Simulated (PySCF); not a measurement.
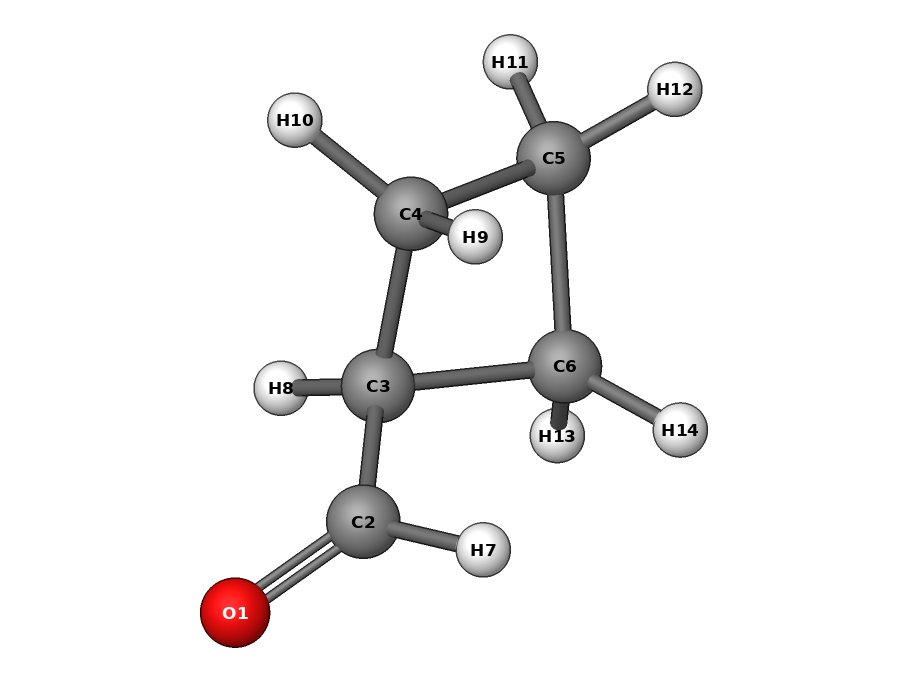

The questions are on isotropic NMR shieldings of the H atoms. Geometry: a distorted geometry made from a computed GFN2-xTB structure, not a minimum. Method: GIAO PBE0/pcSseg-1 NMR shielding, non-relativistic, gas phase (PySCF 2.14.0).

Give the isotropic NMR shieldings of the H atoms atom by atom.

```
atom  σ (ppm)
  H7    21.63
  H8    27.21
  H9    27.46
 H10    28.14
 H11    27.97
 H12    29.75
 H13    29.15
 H14    27.85
```

Cost: the PBE0/pcSseg-1 NMR shielding run behind this (14 atoms in its input) took 13 s of wall time on one thread (processor not recorded).
